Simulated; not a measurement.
```sh
dft run in.yaml --threads 2 --pin off --events-out ev --progress --plain --max-ram 4352MiB
```

```yaml
crystal:
  periodic: [false, false, false]
  atoms:
    - {symbol: O, position_ang: [0.911242, -0.808312, -1.428661]}
    - {symbol: Al, position_ang: [-0.270134, 0.353753, 1.154285]}
    - {symbol: C, position_ang: [0.096238, -0.153815, -0.577312]}
    - {symbol: Si, position_ang: [-1.412143, 0.716533, -1.087041]}
    - {symbol: H, position_ang: [-1.643163, 1.127559, 0.524803]}
    - {symbol: H, position_ang: [-0.072073, 0.478224, 2.709337]}
    - {symbol: H, position_ang: [1.646500, -1.193649, -0.946225]}
basis:
  gaussian: {orbitals: def2-TZVPP}
hamiltonian: {xc: {name: B3LYP}, dispersion: d4}
```

Describe the molecule in this file.

Formula CH₃AlOSi. This geometry has Cs symmetry. All atoms lie on one plane. Coordination, clear cases only: 1 O bent.

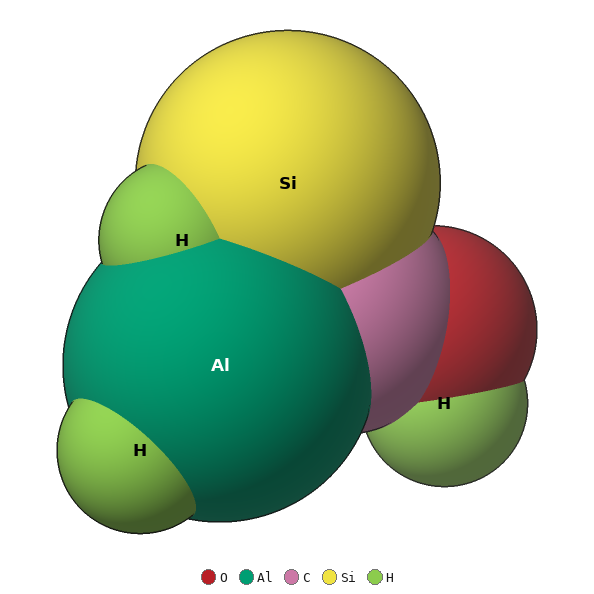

Time and hardware: the B3LYP-D4/def2-TZVPP run behind this (7 atoms in its input) needed 2.7 s (wall time) on 2 threads of Arm Neoverse V1. The host was shared, so the time is rough. The program was a development build.
